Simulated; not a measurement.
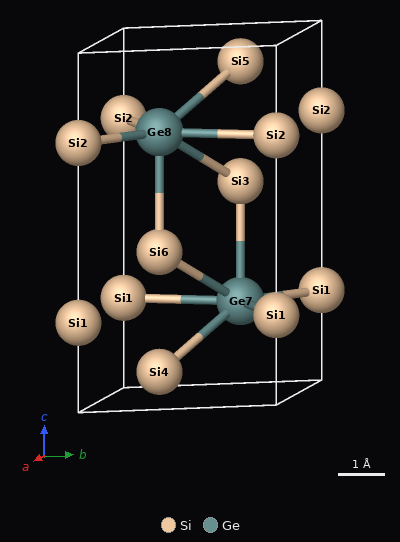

The structure as given in the input (ball-and-stick view of the cell of the calculation, seen slightly off an axis; atoms are numbered from 1 in the order of the input).

**Single-point calculation of GeSi₃**

The run: single-point calculation of GeSi₃ (8 atoms in the cell). Method and program: DFT PBE, scalar-relativistic, plane waves, PAW, no spin polarisation.

The structure was made by swapping elements on the sites of another compound; it need not be a known phase. It belongs to a series of runs on one base structure; here: Na3As type (P6_3/mmc, No. 194). Figures and captions count atoms from 1; the log counts them from 0 in places.

**What the program printed**
```
Engine: dft, x86_64-unknown-linux-gnu
Pseudopotentials: kind: paw
Pseudopotential: Si, paw, valence charge 4, recommended cutoff 420 eV (normal), Si.paw
Pseudopotential: Ge, paw, valence charge 14, recommended cutoff 420 eV (normal), Ge.paw
Functional definition: PBE
  parameter kappa = 0.804
  parameter beta = 0.06672455060314922
  exchange = pbe_x(kappa = kappa, mu = beta*pi^2/3)
  correlation = pbe_c(beta = beta)
Crystal: 8 atoms, lattice volume = 144.442 Å³
Basis set: ecut = 420 eV, 2877 PW (Γ), exchange–correlation on 64×64×108 points (8 copies of the dense FFT grid, shifted against one another)
Bands: 34, of which v1, the nominal top of the filled ones, is band 26 counted from 1 (25 counted from 0)
Symmetry: 24 space group operations
Space group: P63/mmc (ITA 194), of the structure as read, at distance tolerance 5.2e-5 Å
k-points: 14 of 72
Non-local potential: Si, projectors of the file, l = 0: 2, l = 1: 2, l = 2: 2
Non-local potential: Ge, projectors of the file, l = 0: 2, l = 1: 2, l = 2: 3, l = 3: 1
PAW form: soft (Blöchl's): semilocal exchange-correlation on the pseudo side does not see the compensation charge
PAW one-centre angular grid: Si, 110 points (default); XC on 64 Gauss nodes
PAW one-centre angular grid: Ge, 590 points (default); XC on 64 Gauss nodes
Initial density: superposition of atomic densities (neutral atoms: chi_scale 0, normalization atom), corrected by the library's trained network
Initial wavefunctions: pseudopotential atomic-orbital guess
Functional: x = pbe(κ = 0.804, μ = 0.2195149727645171), c = pbe(β = 0.06672455060314922)
SCF iter   1: F=—  HF=-12399.328780 eV  |F-HF|=—  |Δ(HF+E_count)|=         —  Δρ=2.34e-3  dr2=1.21e-2  ethr=1.77e-3  ⟨swp⟩=5.9  Hψ=2044  notcnv=0
preconditioner: auto → Kerker (q_TF=auto, 2.301 Å⁻¹)  [metal: Δε(μ)=0.059 eV  Ē_g=7.172 eV  σ=0.100 eV  W_gap=0.31  n_scr=34 (ndim 8)  ℏωp=17.5 eV  f_vac=0.000  D(μ)=6.14/eV (n_scr^D=42)]
SCF iter   2: F=—  HF=-12399.326860 eV  |F-HF|=—  |Δ(HF+E_count)|=   1.92e-3  Δρ=1.38e-3  dr2=4.18e-3  ethr=2.33e-5  ⟨swp⟩=1.4  Hψ=604  notcnv=0
SCF iter   3: F=—  HF=-12399.326481 eV  |F-HF|=—  |Δ(HF+E_count)|=   3.80e-4  Δρ=3.83e-4  dr2=1.78e-4  ethr=8.03e-6  ⟨swp⟩=2.9  Hψ=868  notcnv=0
SCF iter   4: F=—  HF=-12399.326313 eV  |F-HF|=—  |Δ(HF+E_count)|=   1.68e-4  Δρ=1.49e-4  dr2=4.58e-5  ethr=3.43e-7  ⟨swp⟩=2.1  Hψ=799  notcnv=0
SCF iter   5: F=—  HF=-12399.326248 eV  |F-HF|=—  |Δ(HF+E_count)|=   6.47e-5  Δρ=4.68e-5  dr2=5.94e-6  ethr=8.80e-8  ⟨swp⟩=2.9  Hψ=830  notcnv=0
SCF iter   6: F=—  HF=-12399.326247 eV  |F-HF|=—  |Δ(HF+E_count)|=   1.09e-6  Δρ=1.67e-5  dr2=5.36e-7  ethr=1.14e-8  ⟨swp⟩=2.0  Hψ=802  notcnv=0
SCF iter   7: F=-12399.326247 eV  HF=-12399.326247 eV  |F-HF|=2.76e-9  |Δ(HF+E_count)|=   1.67e-7  Δρ=2.28e-6  dr2=7.10e-9  ethr=1.92e-10  ⟨swp⟩=7.9  Hψ=1951  notcnv=0
SCF 1 converged in 7 iterations: F = -12399.326247 eV  dr2 = 7.10e-9
  greatest PAW one-centre occupation: 0.998 electrons in one spin orbital (limit 2), on the Ge atom at site 7 (counted from 0), in its partial waves of l = 2
SCF converged after 7 iterations
Free energy (F): -12399.326247 eV
Harris-Foulkes:  -12399.326247 eV  (|F-HF|=2.76e-9)
Internal energy: -12399.295022 eV  (E = F + TS)
E sigma→0 (E₀):  -12399.310634 eV
Entropy (-TS):   -0.031225 eV (-3.903 meV/atom)
Fermi energy:    8.777368 eV
--- Per-component energies (eV) ---
  E_band       = -204.035241
  E_kinetic    = 450.091175
  E_local      = -5489.005294  (includes V_loc(G=0)·N_el)
  E_nonlocal   = 986.078604
  E_hartree    = 2440.633189
  E_xc         = -480.291507
  E_vxc        = -406.532182  (∫ρ·V_xc dr)
  E_paw        = -7105.950987  (= ΣΔE_a)
  E_vpaw       = -625.934188  (= ΣTr[D̂ρ^β])
  E_aug_tail   = 0.000695  (compensation charges beyond the density's cutoff)
  E_ewald      = -3200.850898
  E_smearing   = -0.031225  (= −TS)
  E_closure    = -0.000000  (closes the sum)
  Σ components = -12399.326247   (vs F -12399.326247, Δ=0.00e0)
--- Forces (eV/Å), atoms counted from 1 ---
  atom   1  Si    -0.00000000    -0.00000000     0.00000000
  atom   2  Si     0.00000000     0.00000000     0.00000000
  atom   3  Si    -0.00000000    -0.00000000    -0.00873535
  atom   4  Si     0.00000000     0.00000000    -0.00873535
  atom   5  Si    -0.00000000    -0.00000000     0.00873535
  atom   6  Si     0.00000000     0.00000000     0.00873535
  atom   7  Ge     0.00000000     0.00000000     0.00000000
  atom   8  Ge    -0.00000000    -0.00000000     0.00000000
  max |Σ_I F_I| component: 4.39e-17 eV/Å
--- Stress (GPa, compression-positive) ---
       -4.259743       0.000000       0.000000
        0.000000      -4.259743       0.000000
        0.000000       0.000000      -0.665223
  P = ⅓ Tr σ = -3.0616 GPa (-30.616 kbar)
--- Band table (eV; the first three rows and the last of 14) ---
  k-point 0: bands = ["-15.9529", "-15.9526", "-15.9457", "-15.9457", "-15.9457", "-15.9457", "-15.9326", "-15.9326", "-15.9318", "-15.9318", "-4.2951", "-2.8595", "-0.8627", "3.2549", "3.9371", "4.9819", "5.0046", "5.2207", "5.2207", "5.8825", "5.8825", "5.9906", "5.9974", "6.5685", "6.8205", "6.8205", "7.0527", "7.0527", "7.9382", "7.9382", "9.4494", "10.1829", "10.1829", "11.8268"]
  k-point 1: bands = ["-15.9527", "-15.9527", "-15.9457", "-15.9457", "-15.9457", "-15.9457", "-15.9322", "-15.9322", "-15.9322", "-15.9322", "-3.7903", "-3.7903", "1.1303", "1.1303", "3.7875", "3.7875", "5.5081", "5.5081", "5.7207", "5.7207", "5.7207", "5.7207", "6.3483", "6.3483", "6.3483", "6.3483", "8.2656", "8.2656", "9.7698", "9.7698", "9.9447", "9.9447", "9.9447", "9.9447"]
  k-point 2: bands = ["-15.9525", "-15.9522", "-15.9458", "-15.9458", "-15.9452", "-15.9451", "-15.9328", "-15.9327", "-15.9320", "-15.9318", "-4.0446", "-2.6070", "-0.6323", "1.8589", "3.2804", "3.4297", "4.2861", "4.6238", "4.6656", "5.3862", "5.5423", "5.6078", "6.7615", "7.3575", "7.5028", "7.8242", "7.8440", "8.6448", "8.6574", "9.4603", "9.6156", "10.7100", "10.8939", "10.9226"]
  k-point 13: bands = ["-15.9510", "-15.9510", "-15.9449", "-15.9449", "-15.9445", "-15.9445", "-15.9328", "-15.9328", "-15.9328", "-15.9328", "-1.3786", "-1.3786", "-0.7439", "-0.7439", "0.1509", "0.1509", "3.4285", "3.4285", "3.9644", "3.9644", "5.9276", "5.9276", "8.3602", "8.3602", "8.5339", "8.5339", "8.9589", "8.9589", "12.0788", "12.0788", "12.2139", "12.2139", "12.5891", "12.5891"]
```

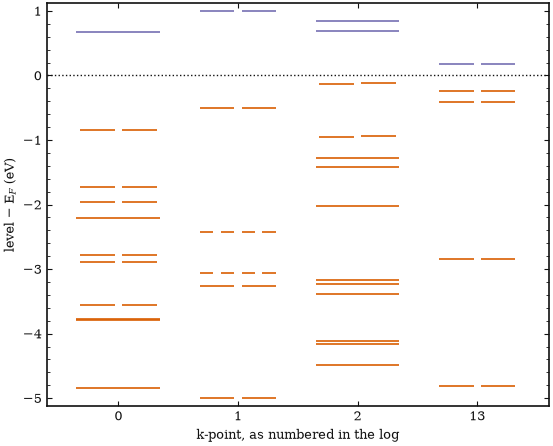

Kohn–Sham levels near the Fermi level (dotted) at the few k-points that the log prints; levels within 0.02 eV of each other stand side by side. The system is metallic on the full mesh.

This output came from the following input.

**Input**
```yaml
crystal:
  lattice:
    - [4.5704055953, 0.0, 0.0]
    - [-2.2852027977, 3.9580873512, 0.0]
    - [0.0, 0.0, 7.984611428]
  atoms:
    - { symbol: Si, position: [0.0, 0.0, 0.25] }
    - { symbol: Si, position: [0.0, 0.0, 0.75] }
    - { symbol: Si, position: [0.3333333333, 0.6666666667, 0.5833] }
    - { symbol: Si, position: [0.6666666667, 0.3333333333, 0.0833] }
    - { symbol: Si, position: [0.3333333333, 0.6666666667, 0.9167] }
    - { symbol: Si, position: [0.6666666667, 0.3333333333, 0.4167] }
    - { symbol: Ge, position: [0.3333333333, 0.6666666667, 0.25] }
    - { symbol: Ge, position: [0.6666666667, 0.3333333333, 0.75] }
basis:
  ecutwfc: 420
kpoints:
  mp_grid: { grid: [6, 6, 2] }
hamiltonian:
  xc: pbe
scf:
  occupations: { method: gaussian, width: 0.1 }
  lower_state_search: "off"
output:
  forces: true
  stress: true
  eigenvalues: true
```

Command:
```bash
dft run input.yaml --threads 1 --pin off --max-ram 2560MiB --backend cpu --events-out ev --progress --plain --runs-dir out
```

**Summary**

```csv
quantity,value
outcome,converged
space group (tolerance 0.01 Å),P6₃/mmc (194)
electrons treated,52
free energy,−12399.3262 eV
Fermi energy,8.777 eV
gap on the k-point mesh,none (metallic)
pressure,−3.06 GPa
largest force (length of the vector),0.009 eV/Å
hardware,"1 thread of Intel Xeon (Sapphire Rapids), 32 GiB of memory available, shared host"
wall time,3.9 s
peak memory,0.44 GiB
```
